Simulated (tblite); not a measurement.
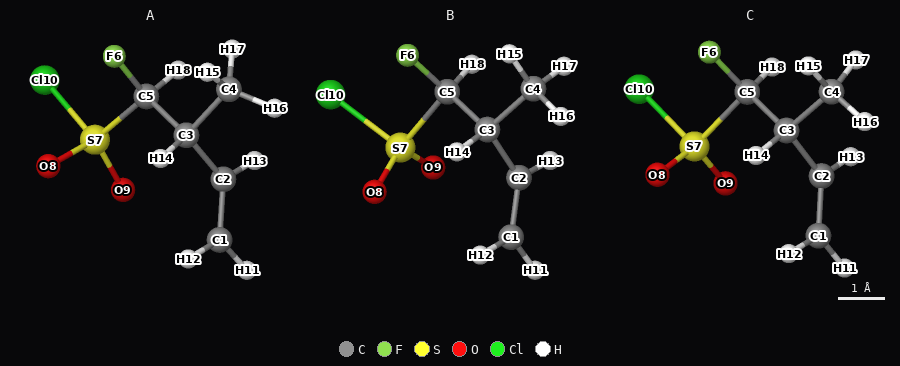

3 geometries from one relaxation of C₅H₈ClFO₂S, in shuffled order. A ball-and-stick model, seen at a tilt.

All numbers below come from GFN2-xTB geometry optimisation, gas phase in tblite 0.8.0. 

Order the frames from highest to lowest energy.

A, C, B. They are steps 0, 32, 100, at +1.035 eV, +0.067 eV relative to the last. The atom that moves furthest after the best rigid fit is O8 (0.81 Å). Largest moves by element: O 0.81 Å, H 0.79 Å, Cl 0.69 Å, F 0.21 Å, S 0.21 Å, C 0.19 Å. Among the contacts that change: S7–O8 1.530 → 1.423 Å, C5–S7 1.756 → 1.846 Å, S7–O9 1.489 → 1.426 Å, S7–Cl10 2.072 → 2.025 Å. Bond angles that change, for instance: O8–S7–O9 110.2° → 119.5°, C3–C5–H18 106.1° → 115.4°, C3–C5–S7 113.4° → 105.6°. Groups turn about C3–C4 by about 35°, C5–S7 by about 25°. After 100 geometry steps the energy has fallen by 1.035 eV. The run took 1.6 s on 1 thread of Arm Neoverse N1, on a shared host.
